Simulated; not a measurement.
```xyz
28

As    0.0960    0.2026    1.0538
N     1.6585    0.2069    0.0494
C     2.8619   -0.2256    0.7220
C     1.6804    0.0236   -1.3834
H     3.0988   -1.2990    0.5501
H     2.7677   -0.0724    1.8095
H     3.7368    0.3593    0.3755
H     0.7420    0.3937   -1.8216
H     2.5156    0.5964   -1.8327
H     1.8138   -1.0392   -1.6800
N    -0.8062    1.3811   -0.1069
C    -2.2291    1.5148    0.1472
C    -0.1688    2.6725   -0.2882
H    -2.4617    2.1811    1.0080
H    -2.6740    0.5295    0.3472
H    -2.7268    1.9455   -0.7411
H     0.9164    2.5466   -0.4111
H    -0.5671    3.1587   -1.1977
H    -0.3427    3.3722    0.5600
N    -0.9296   -1.2649    0.5624
C    -0.9170   -2.3950    1.4633
C    -1.2510   -1.5988   -0.8055
H    -1.9164   -2.8717    1.5105
H    -0.6549   -2.0678    2.4827
H    -0.1927   -3.1848    1.1637
H    -1.2499   -0.6881   -1.4221
H    -0.5388   -2.3271   -1.2496
H    -2.2613   -2.0502   -0.8654
```

Geometry: r2SCAN-D4/def2-SVP.

Method: RKS PBE0-D4/def2-TZVP.

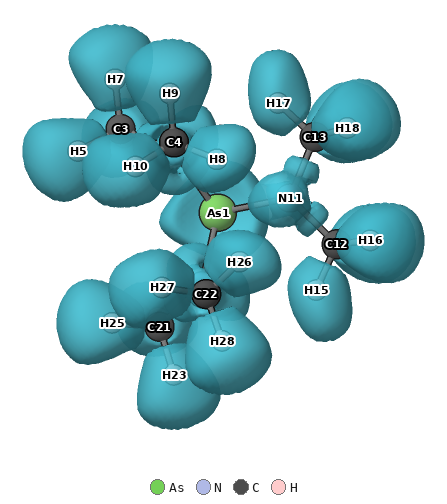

C$_{6}$H$_{18}$AsN$_{3}$ (As(NMe2)3). Isosurface of the ELF at 0.75 (cyan), seen at a tilt. Only the valence region is drawn (cores and ρ < 0.01 e/Å³ removed).

Describe the localisation domains.

The surface consists of 18 regions around hydrogen nuclei, three regions on N in which the atom's valence shell and bonds are merged and one lobe on As, pointing away from the bonds (lone pairs). Along the contacts the grid gives the following. C–N (1.44 Å): the ELF peaks at about 0.90 between the atoms (localised, covalent bonding). As–N (1.86 Å): the ELF peaks at about 0.85 between the atoms, as expected for a polar covalent bond.

Time and hardware: the PBE0-D4/def2-TZVP single point behind this (28 atoms in its input) took 30 s of wall time on 6 threads of Intel Xeon at 2.5 GHz. Command: `dft run in.yaml --threads 6 --pin off --events-out ev --progress --plain --max-ram 7833MiB`. The host was shared with other jobs. The program was a development build.
